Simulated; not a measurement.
# 1T-PbSSe monolayer in a perpendicular field

Wanted: the out-of-plane response of the 1T-PbSSe monolayer. A positive field points along +c.

Method: plane-wave DFT, PBE-D3(BJ), built-in PAW, in the first sound run; inputs show where later runs differ.

**1. Set-up**

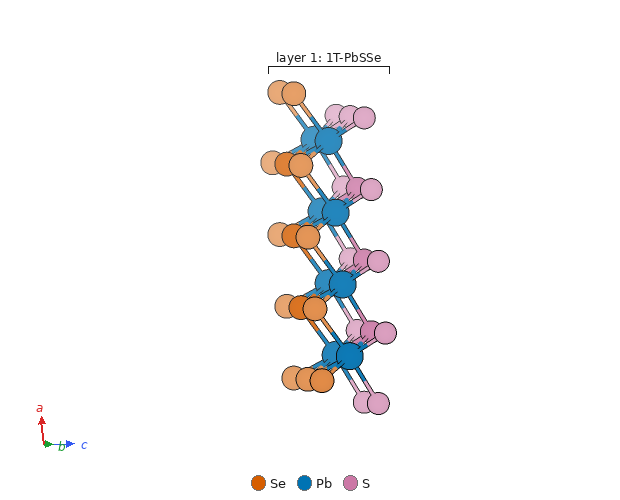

Start, viewed from the side, with the c axis across the page; selenium orange, lead blue, sulfur pink. 3×1×1 cells are drawn. Some periodic images of atoms are drawn too.

The cell holds 3 atoms: 1 Se, 1 Pb and 1 S. Cell: a = 3.521 Å, b = 3.521 Å, c = 36.559 Å, α = 90.0°, β = 90.0°, γ = 120.0°. Vacuum lies along c.

Coordinates:

```cif
data_structure
_symmetry_space_group_name_H-M 'P 1'
_symmetry_Int_Tables_number 1
_cell_length_a 3.5206
_cell_length_b 3.5206
_cell_length_c 36.5589
_cell_angle_alpha 90.000
_cell_angle_beta 90.000
_cell_angle_gamma 120.000
_cell_volume 392.42
loop_
_atom_site_label
_atom_site_type_symbol
_atom_site_fract_x
_atom_site_fract_y
_atom_site_fract_z
_atom_site_occupancy
Se1 Se 0.66667 0.33333 0.46227 1
Pb2 Pb 0.00000 0.00000 0.50366 1
S3 S 0.33333 0.66667 0.53773 1
```

**2. Relaxing the slab**

The starting cell is a guess, so the in-plane lattice and the atoms are relaxed first, with the slab cut off from its images along the normal.

File input.yaml:

```yaml
crystal:
  lattice:
    - [3.520592, 0.0, 0.0]
    - [-1.760296, 3.0489221084, 0.0]
    - [0.0, 0.0, 36.5589195938]
  atoms:
    - { symbol: Se, position: [0.6666666667, 0.3333333333, 0.4622674901] }
    - { symbol: Pb, position: [0.0, 0.0, 0.5036569363] }
    - { symbol: S, position: [0.3333333333, 0.6666666667, 0.5377325099] }
  periodic: [true, true, false]
kpoints:
  mp_grid: { grid: [12, 12, 1] }
hamiltonian:
  xc: pbe
  dispersion: d3bj
scf:
  occupations: { method: fermi_dirac, width: 0.05 }
  convergence: { dr2_threshold: 1.0e-09 }
relax:
  f_tol: 0.004
  max_steps: 90
  cell: {}
output:
  write_potential: true
  write_density: true
  volumetric_format: npy
```

Run with:

```sh
$ dft run input.yaml --threads 2 --pin off --max-ram 3072MiB --backend cpu --events-out ev --progress --plain --runs-dir out
```

Numbers of over 12 decimals in the logs are rounded to 6 here.

The log of the run:

```text
Warning: relax.cell: scf.convergence.dr2_threshold = 1e-9 eV is looser than the 1.84286471109e-10 eV advised for a relaxation that steers and ends on the stress (1e-10 eV for each atom of the cell: 3, times the square of relax.cell.stress_2d_tol = 0.05 N/m over 12.8 Å (the atoms' height at the walk's start and 5 Å past either face), 3.919e-2 GPa, over a crystal's default 0.05). What an SCF threshold leaves in a stress goes as its square root, and in the free energy as the threshold itself, and one threshold admits the most on a small cell: [figures from the program's tests cut] Set scf.convergence.dr2_threshold to 1.84286471109e-10 eV or tighter. [rest of the remark cut]
Engine: dft, aarch64-unknown-linux-gnu
Pseudopotentials: kind: paw
Pseudopotential: Se, paw, valence charge 16, recommended cutoff 420 eV (normal), Se.paw
Pseudopotential: Pb, paw, valence charge 14, recommended cutoff 420 eV (normal), Pb.paw
Pseudopotential: S, paw, valence charge 6, recommended cutoff 420 eV (normal), S.paw
Functional definition: PBE
  parameter kappa = 0.804
  parameter beta = 0.066725
  exchange = pbe_x(kappa = kappa, mu = beta*pi^2/3)
  correlation = pbe_c(beta = beta)
Crystal: 3 atoms, lattice volume = 392.424 Å³
Basis set: ecut = 420 eV, 7617 PW (Γ), exchange–correlation on 48×48×500 points (8 copies of the dense FFT grid, shifted against one another)
Bands: 22, of which v1, the nominal top of the filled ones, is band 18 counted from 1 (17 counted from 0)
Symmetry: 6 space group operations
Space group: P3m1 (ITA 156), of the structure as read, at distance tolerance 7.3e-5 Å
k-points: 19 of 144 (time reversal used)
Non-local potential: Se, projectors of the file, l = 0: 2, l = 1: 2, l = 2: 3, l = 3: 1
Non-local potential: Pb, projectors of the file, l = 0: 2, l = 1: 2, l = 2: 2, l = 3: 2
Non-local potential: S, projectors of the file, l = 0: 2, l = 1: 2, l = 2: 2
PAW form: soft (Blöchl's): semilocal exchange-correlation on the pseudo side does not see the compensation charge
PAW one-centre angular grid: Se, 590 points (default); XC on 64 Gauss nodes
PAW one-centre angular grid: Pb, 590 points (default); XC on 64 Gauss nodes
PAW one-centre angular grid: S, 110 points (default); XC on 64 Gauss nodes
Initial density: superposition of atomic densities (neutral atoms: chi_scale 0, normalization atom), corrected by the library's trained network
Initial wavefunctions: pseudopotential atomic-orbital guess
Functional: x = pbe(κ = 0.804, μ = 0.219515), c = pbe(β = 0.066725)
SCF iter   1: F=—  HF=-18275.824700 eV  |F-HF|=—  |Δ(HF+E_count)|=         —  Δρ=1.45e-3  dr2=3.84e-2  ethr=1.77e-3  ⟨swp⟩=19.6  Hψ=4446  notcnv=0
preconditioner: auto → Resta (q_TF=auto, 1.832 Å⁻¹)  ε∞=1.4  [insulator: Δε(μ)=0.541 eV  Ē_g=15.074 eV  σ=0.050 eV  W_gap=0.99  n_scr=20 (ndim 8)  ℏωp=9.6 eV  f_vac=0.817  D(μ)=0.01/eV (n_scr^D=0)  ε∞_Penn≈1.4  vacuum switching on, ρ_ref=1.6e-2 e/Å³]
SCF iter   2: F=—  HF=-18275.840311 eV  |F-HF|=—  |Δ(HF+E_count)|=   1.56e-2  Δρ=1.94e-3  dr2=1.75e-1  ethr=1.07e-4  ⟨swp⟩=5.6  Hψ=1270  notcnv=0
preconditioner: auto → LDOS  [insulator: Δε(μ)=0.329 eV  Ē_g=15.057 eV  σ=0.050 eV  W_gap=0.93  n_scr=20 (ndim 8)  ℏωp=9.6 eV  f_vac=0.817  D(μ)=0.07/eV (n_scr^D=2)  ε∞_Penn≈1.4  β→1.0]
SCF iter   3: F=—  HF=-18275.823307 eV  |F-HF|=—  |Δ(HF+E_count)|=   1.70e-2  Δρ=5.12e-4  dr2=5.41e-3  ethr=1.07e-4  ⟨swp⟩=5.3  Hψ=1069  notcnv=0
SCF iter   4: F=—  HF=-18275.822400 eV  |F-HF|=—  |Δ(HF+E_count)|=   9.07e-4  Δρ=2.38e-4  dr2=9.53e-4  ethr=1.50e-5  ⟨swp⟩=3.3  Hψ=882  notcnv=0
SCF iter   5: F=—  HF=-18275.822167 eV  |F-HF|=—  |Δ(HF+E_count)|=   2.33e-4  Δρ=3.54e-5  dr2=7.97e-6  ethr=2.65e-6  ⟨swp⟩=3.1  Hψ=684  notcnv=0
SCF iter   6: F=—  HF=-18275.822142 eV  |F-HF|=—  |Δ(HF+E_count)|=   2.54e-5  Δρ=1.55e-5  dr2=1.11e-6  ethr=2.21e-8  ⟨swp⟩=4.0  Hψ=1109  notcnv=0
SCF iter   7: F=—  HF=-18275.822124 eV  |F-HF|=—  |Δ(HF+E_count)|=   1.77e-5  Δρ=4.68e-6  dr2=5.90e-8  ethr=3.08e-9  ⟨swp⟩=2.9  Hψ=803  notcnv=0
SCF iter   8: F=—  HF=-18275.822124 eV  |F-HF|=—  |Δ(HF+E_count)|=   8.16e-8  Δρ=1.47e-6  dr2=1.08e-8  ethr=1.64e-10  ⟨swp⟩=3.6  Hψ=1014  notcnv=0
SCF iter   9: F=-18275.822124 eV  HF=-18275.822124 eV  |F-HF|=9.17e-10  |Δ(HF+E_count)|=   3.16e-9  Δρ=3.38e-7  dr2=4.97e-10  ethr=2.78e-12  ⟨swp⟩=11.6  Hψ=3988  notcnv=0
SCF 1 converged in 9 iterations: F = -18275.822124 eV  dr2 = 4.97e-10
  greatest PAW one-centre occupation: 1.000 electrons in one spin orbital (limit 2), on the Se atom at site 0 (counted from 0), in its partial waves of l = 2
relax step   1: F+E_penalty+E_count = -18275.82212408 eV  Δ(F+E_penalty+E_count) = +0.000e0 eV  max|allowed force component| = 5.855e0 eV/Å  Δτ_max = 0.0000 Å  P = +23.667 N/m  Ω = 392.424 Å³  fix = [c, alpha, beta]  reactions: c +0.000 N/m  (9 SCF iters, accepted)
Crystal: 3 atoms, lattice volume = 401.356 Å³
Basis set: ecut = 420 eV, 7725 PW (Γ), exchange–correlation on 48×48×500 points (8 copies of the dense FFT grid, shifted against one another)
Initial density: handed on by an earlier stage of this run
Initial wavefunctions: those handed on with the density
iter 1 solved again at ethr=3.83e-4 eV; its pass at ethr=3.10e-3 eV (dr2=1.38e-1 eV) is discarded
SCF iter   1: F=—  HF=-18277.453413 eV  |F-HF|=—  |Δ(HF+E_count)|=         —  Δρ=4.63e-3  dr2=1.38e-1  ethr=3.83e-4  ⟨swp⟩=2.4  Hψ=3830  notcnv=0
preconditioner: auto → LDOS  [metal: Δε(μ)=0.079 eV  Ē_g=14.345 eV  σ=0.050 eV  W_gap=0.37  n_scr=20 (ndim 8)  ℏωp=9.5 eV  f_vac=0.807  D(μ)=0.91/eV (n_scr^D=6)  β→1.0]
SCF iter   2: F=—  HF=-18277.438007 eV  |F-HF|=—  |Δ(HF+E_count)|=   1.54e-2  Δρ=2.34e-3  dr2=6.89e-2  ethr=3.83e-4  ⟨swp⟩=4.9  Hψ=1191  notcnv=0
SCF iter   3: F=—  HF=-18277.423031 eV  |F-HF|=—  |Δ(HF+E_count)|=   1.50e-2  Δρ=7.12e-4  dr2=8.32e-3  ethr=1.91e-4  ⟨swp⟩=3.8  Hψ=901  notcnv=0
SCF iter   4: F=—  HF=-18277.421903 eV  |F-HF|=—  |Δ(HF+E_count)|=   1.13e-3  Δρ=1.92e-4  dr2=3.92e-4  ethr=2.31e-5  ⟨swp⟩=3.3  Hψ=811  notcnv=0
SCF iter   5: F=—  HF=-18277.421844 eV  |F-HF|=—  |Δ(HF+E_count)|=   5.83e-5  Δρ=4.96e-5  dr2=9.98e-6  ethr=1.09e-6  ⟨swp⟩=3.3  Hψ=873  notcnv=0
SCF iter   6: F=—  HF=-18277.421868 eV  |F-HF|=—  |Δ(HF+E_count)|=   2.32e-5  Δρ=1.48e-5  dr2=6.74e-7  ethr=2.77e-8  ⟨swp⟩=3.4  Hψ=948  notcnv=0
SCF iter   7: F=—  HF=-18277.421850 eV  |F-HF|=—  |Δ(HF+E_count)|=   1.80e-5  Δρ=4.61e-6  dr2=1.06e-7  ethr=1.87e-9  ⟨swp⟩=3.0  Hψ=969  notcnv=0
SCF iter   8: F=—  HF=-18277.421850 eV  |F-HF|=—  |Δ(HF+E_count)|=   5.81e-8  Δρ=1.07e-6  dr2=6.96e-9  ethr=2.93e-10  ⟨swp⟩=3.9  Hψ=1072  notcnv=0
[...]
SCF iter   5: F=—  HF=-18278.029759 eV  |F-HF|=—  |Δ(HF+E_count)|=   1.12e-4  Δρ=2.73e-5  dr2=1.13e-5  ethr=1.69e-7  ⟨swp⟩=3.4  Hψ=857  notcnv=0
SCF iter   6: F=—  HF=-18278.029761 eV  |F-HF|=—  |Δ(HF+E_count)|=   2.05e-6  Δρ=1.01e-5  dr2=2.22e-6  ethr=3.15e-8  ⟨swp⟩=3.0  Hψ=812  notcnv=0
SCF iter   7: F=—  HF=-18278.029746 eV  |F-HF|=—  |Δ(HF+E_count)|=   1.48e-5  Δρ=3.28e-6  dr2=5.01e-8  ethr=6.16e-9  ⟨swp⟩=2.4  Hψ=560  notcnv=0
SCF iter   8: F=—  HF=-18278.029746 eV  |F-HF|=—  |Δ(HF+E_count)|=   9.97e-8  Δρ=9.59e-7  dr2=3.85e-9  ethr=1.39e-10  ⟨swp⟩=3.5  Hψ=958  notcnv=0
SCF iter   9: F=-18278.029746 eV  HF=-18278.029746 eV  |F-HF|=6.51e-10  |Δ(HF+E_count)|=   8.41e-9  Δρ=2.48e-7  dr2=3.50e-10  ethr=2.78e-12  ⟨swp⟩=12.8  Hψ=3452  notcnv=0
SCF 3 converged in 9 iterations: F = -18278.029746 eV  dr2 = 3.50e-10
relax step   3: F+E_penalty+E_count = -18278.02974597 eV  Δ(F+E_penalty+E_count) = -6.079e-1 eV  max|allowed force component| = 8.155e-1 eV/Å  Δτ_max = 0.0323 Å  P = +4.325 N/m  Ω = 440.908 Å³  energy of the carried Pulay correction = -9.133e-4 eV  fix = [c, alpha, beta]  reactions: c +0.000 N/m  (9 SCF iters, accepted)
[...]
relax step   4: F+E_penalty+E_count = -18278.15422007 eV  Δ(F+E_penalty+E_count) = -1.245e-1 eV  max|allowed force component| = 2.379e-1 eV/Å  Δτ_max = 0.0162 Å  P = +1.157 N/m  Ω = 465.549 Å³  energy of the carried Pulay correction = -1.338e-3 eV  fix = [c, alpha, beta]  reactions: c +0.000 N/m  (9 SCF iters, accepted)
[...]
relax step   5: F+E_penalty+E_count = -18278.16622938 eV  Δ(F+E_penalty+E_count) = -1.201e-2 eV  max|allowed force component| = 3.855e-2 eV/Å  Δτ_max = 0.0089 Å  P = +0.176 N/m  Ω = 474.620 Å³  energy of the carried Pulay correction = -1.488e-3 eV  fix = [c, alpha, beta]  reactions: c +0.000 N/m  (9 SCF iters, accepted)
[...]
relax step   6: F+E_penalty+E_count = -18278.16652447 eV  Δ(F+E_penalty+E_count) = -2.951e-4 eV  max|allowed force component| = 3.931e-4 eV/Å  Δτ_max = 0.0025 Å  P = +0.015 N/m  Ω = 476.084 Å³  energy of the carried Pulay correction = -1.512e-3 eV  fix = [c, alpha, beta]  reactions: c +0.000 N/m  (8 SCF iters, accepted)
Basis set: ecut = 420 eV, 9411 PW (Γ), exchange–correlation on 54×54×500 points (8 copies of the dense FFT grid, shifted against one another)
Initial wavefunctions: pseudopotential atomic-orbital guess (no wavefunctions were taken with the density)
iter 1 solved again at ethr=7.17e-7 eV; its pass at ethr=3.10e-3 eV (dr2=2.58e-4 eV) is discarded
SCF iter   1: F=—  HF=-18278.155151 eV  |F-HF|=—  |Δ(HF+E_count)|=         —  Δρ=3.80e-4  dr2=2.22e-5  ethr=7.17e-7  ⟨swp⟩=5.4  Hψ=4770  notcnv=0
preconditioner: auto → LDOS  [insulator: Δε(μ)=0.190 eV  Ē_g=13.431 eV  σ=0.050 eV  W_gap=0.73  n_scr=20 (ndim 8)  ℏωp=8.7 eV  f_vac=0.806  D(μ)=0.34/eV (n_scr^D=4)  ε∞_Penn≈1.4  β→1.0]
SCF iter   2: F=—  HF=-18278.168574 eV  |F-HF|=—  |Δ(HF+E_count)|=   1.34e-2  Δρ=1.83e-5  dr2=1.22e-5  ethr=6.18e-8  ⟨swp⟩=4.8  Hψ=1093  notcnv=0
SCF iter   3: F=—  HF=-18278.168519 eV  |F-HF|=—  |Δ(HF+E_count)|=   5.51e-5  Δρ=2.08e-5  dr2=7.76e-6  ethr=3.40e-8  ⟨swp⟩=2.3  Hψ=564  notcnv=0
SCF iter   4: F=—  HF=-18278.168553 eV  |F-HF|=—  |Δ(HF+E_count)|=   3.49e-5  Δρ=9.50e-6  dr2=2.02e-6  ethr=2.15e-8  ⟨swp⟩=2.8  Hψ=589  notcnv=0
SCF iter   5: F=—  HF=-18278.168552 eV  |F-HF|=—  |Δ(HF+E_count)|=   1.24e-6  Δρ=4.61e-6  dr2=3.43e-7  ethr=5.61e-9  ⟨swp⟩=2.0  Hψ=567  notcnv=0
SCF iter   6: F=—  HF=-18278.168555 eV  |F-HF|=—  |Δ(HF+E_count)|=   2.96e-6  Δρ=1.38e-6  dr2=1.80e-8  ethr=9.54e-10  ⟨swp⟩=2.5  Hψ=575  notcnv=0
SCF iter   7: F=-18278.168556 eV  HF=-18278.168556 eV  |F-HF|=9.51e-8  |Δ(HF+E_count)|=   6.07e-7  Δρ=3.06e-7  dr2=8.83e-10  ethr=2.78e-12  ⟨swp⟩=12.9  Hψ=3962  notcnv=0
SCF 7 converged in 7 iterations: F = -18278.168556 eV  dr2 = 8.83e-10
relax step   7: F+E_penalty+E_count = -18278.16855586 eV  Δ(F+E_penalty+E_count) = -2.031e-3 eV  max|allowed force component| = 6.834e-4 eV/Å  Δτ_max = 0.0000 Å  P = +0.047 N/m  Ω = 476.084 Å³  fix = [c, alpha, beta]  reactions: c +0.000 N/m  stress off target by 4.72e-2 N/m on what of the cell is left free  SCF on the basis re-selected at this cell (its energy is not comparable with the rows above)  (7 SCF iters)
basis re-selected at this cell: Δ(F+E_penalty+E_count) = -2.031e-3 eV, ΔP = +0.032 N/m vs the last step (what re-selecting the basis moved, of the pressure what is left beyond the Pulay correction that the steps carried, after the strain that the cell walked since its last selection, with what the two solves' SCF thresholds leave and, on support functions, any second-order correction that the steps lacked; it is no measure of the basis error at this ecutwfc). The dense FFT grid was sized anew with the basis: this SCF ran on 27×27×250 points, the steps before it on 24×24×250, so part of this shift can come from that change (see relax.cell in the input reference). [rest of the remark cut]
WARN: The input density's exchange-correlation potential varies sharply where the density is thin. Do not read a vacuum level from v_tot or v_xc, or from such a field of the output density. On a cell that repeats whose density bears no net charge and no dipole along the vacuum's axis use v_es (v_loc + v_h of the components); under efield.dipole_correction with no amplitude use v_es + v_field, which holds any external [...]
SCF converged after 7 iterations
Free energy (F): -18278.168556 eV
Harris-Foulkes:  -18278.168556 eV  (|F-HF|=9.51e-8)
Internal energy: -18278.165155 eV  (E = F + TS)
E sigma→0 (E₀):  -18278.166855 eV
Entropy (-TS):   -0.003401 eV (-1.134 meV/atom)
Fermi energy:    -6.021902 eV
--- Per-component energies (eV) ---
  E_band       = -932.245394
  E_kinetic    = 513.611472
  E_local      = -72652.078688  (includes V_loc(G=0)·N_el)
  E_nonlocal   = -214.502435
  E_hartree    = 35932.771394
  E_xc         = -418.374552
  E_vxc        = -313.568425  (∫ρ·V_xc dr)
  E_paw        = -12923.793854  (= ΣΔE_a)
  E_vpaw       = -131.246749  (= ΣTr[D̂ρ^β])
  E_aug_tail   = -0.000521  (compensation charges beyond the density's cutoff)
  E_ewald      = 31484.901303
  E_disp       = -0.699273  (pairwise vdW)
  E_smearing   = -0.003401  (= −TS)
  E_closure    = 0.000000  (closes the sum)
  Σ components = -18278.168556   (vs F -18278.168556, Δ=0.00e0)
--- Forces (eV/Å), atoms counted from 1 ---
  atom   1  Se     0.00000000    -0.00000000     0.00068251
  atom   2  Pb    -0.00000000    -0.00000000    -0.00016014
  atom   3  S      0.00000000     0.00000000    -0.00052495
  max |Σ_I F_I| component: 2.58e-6 eV/Å
--- 2D stress c σ (N/m, compression-positive) ---
        0.047175      -0.000000      -0.000000
        0.000000       0.047175       0.000000
       -0.000000       0.000000       0.000000
  P = ½ c Tr σ = 0.0472 N/m
--- Band table (eV; the first three rows and the last of 19) ---
  k-point 0: bands = [... 14 lower, -6.9967, -6.9967, -6.1349, -6.1349, -5.4056, -2.9396, -1.2620, -1.2620]
  k-point 1: bands = [... 14 lower, -7.3478, -7.1118, -6.5434, -6.1597, -5.0990, -2.5529, -1.4927, -1.1297]
  k-point 2: bands = [... 14 lower, -7.3970, -7.3969, -7.1235, -6.2299, -4.8602, -2.2016, -1.2858, -0.8279]
  k-point 18: bands = [... 14 lower, -9.4019, -9.1807, -7.0892, -6.9480, -5.1632, -1.0829, -1.0093, 0.3125]
  the weakly bound empty levels are not read free of the cell's end (no_gap_told)
--- Relaxed structure (6 steps of the walk, 6 accepted, 1 SCFs on fresh bases) ---
  F+E_penalty+E_count = -18278.16855586 eV   max|allowed force component| = 6.834e-4 eV/Å   (the final SCF, on the basis selected at the relaxed cell)
  cell:  # Å, volume = 476.0841 Å³
    - [3.877750, 2.6435015277371884e-17, 0]
    - [-1.938875, 3.358230, 0]
    - [0, 0, 36.5589195938]
  atoms:
    - { symbol: Se, position: [0.666667, 0.333333, 0.456204] }
    - { symbol: Pb, position: [0, 0, 0.502734] }
    - { symbol: S, position: [0.333333, 0.666667, 0.544719] }
```

Wall time 72 s (2 threads of Arm Neoverse V1, shared host); peak memory 0.71 GiB; 2.4 min of CPU time.

Step by step:

```
step  energy less that of the first step (eV)  largest force component (eV/Å)  volume (Å³)
   1                                   0.0000                          5.8550       392.42
   2                                  -1.5997                          2.2795       401.36
   3                                  -2.2076                          0.8155       440.91
   4                                  -2.3321                          0.2379       465.55
   5                                  -2.3441                          0.0386       474.62
   6                                  -2.3444                          0.0004       476.08
  7*                                  -2.3464                          0.0007       476.08
```

Relaxation steps marked * repeat the geometry before them on a plane-wave basis chosen anew for their cell, so energy and pressure can jump there.

The run keeps the 6 symmetry operations that it works with, so distortions that break them were not tested.

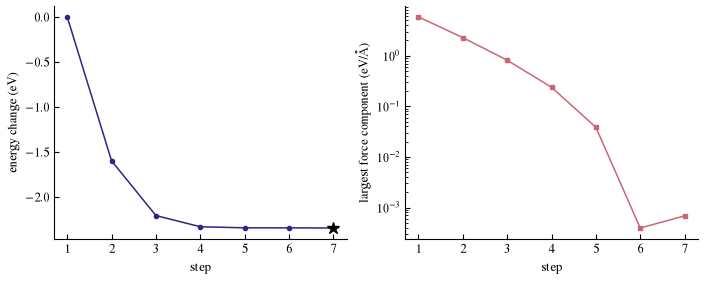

Energy and largest force along the relaxation. Stars mark steps on a basis chosen anew.

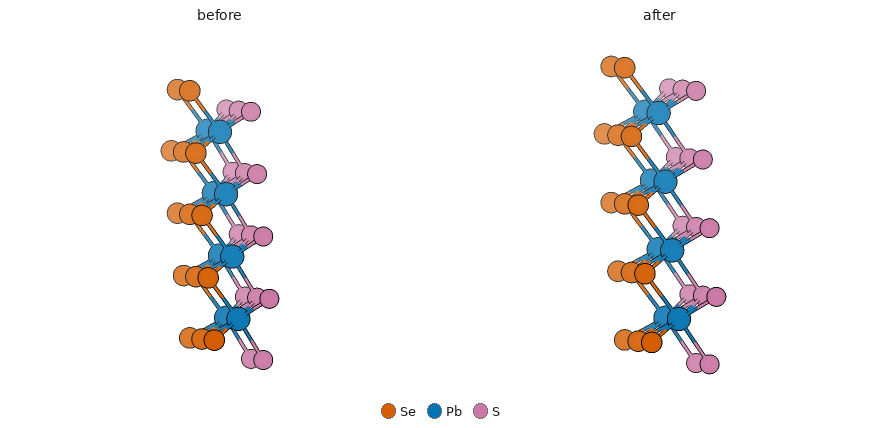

Before and after, at one scale.

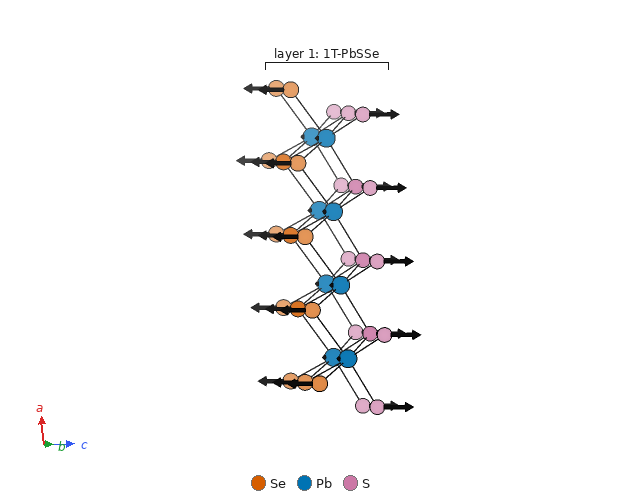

Displacements in the relaxation, exaggerated, measured against the changing cell; the longest in the cell stands for 0.26 Å. 3×1×1 cells are drawn. Some periodic images of atoms are drawn too.

```
cell as run  before  after   change
      a (Å)   3.521  3.878  +10.1 %
      b (Å)   3.521  3.878  +10.1 %
```

The atoms that moved most (Å, along periodic axes as changes of fractional coordinates times the final cell, across vacuum about the mean position):

```
atom     dx     dy      dz  length
  S3  0.000  0.000   0.255   0.255
 Se1  0.000  0.000  -0.222   0.222
 Pb2  0.000  0.000  -0.034   0.034
```

Final coordinates:

```xyz
3
Lattice="3.8778 0.0000 0.0000 -1.9389 3.3582 0.0000 0.0000 0.0000 36.5589" Properties=species:S:1:pos:R:3
Se    1.9389    1.1194   16.6783
Pb    0.0000    0.0000   18.3794
S     0.0000    2.2388   19.9143
```

This step gave:

| Item | Value |
| --- | --- |
| energy at zero smearing | -18278.1669 eV |

The lattice constant a goes from 3.521 to 3.878 Å.

(Part 1 of 3 ends here.)

[Logs are printed without paths, hosts, clocks, repeated set-up lines and the standing remarks that a program may print on its own settings, such as how far it seeks lower states.]

[Hosts, paths, dates, database ids (printed as entryN), source tags and the programs' standing remarks are cut or masked in the printed files.]

[Maps of the electrostatic potential energy from the program leave out the sawtooth potential of an applied field or a dipole correction, so their vacuum need not be flat; planar profiles and work functions include it.]
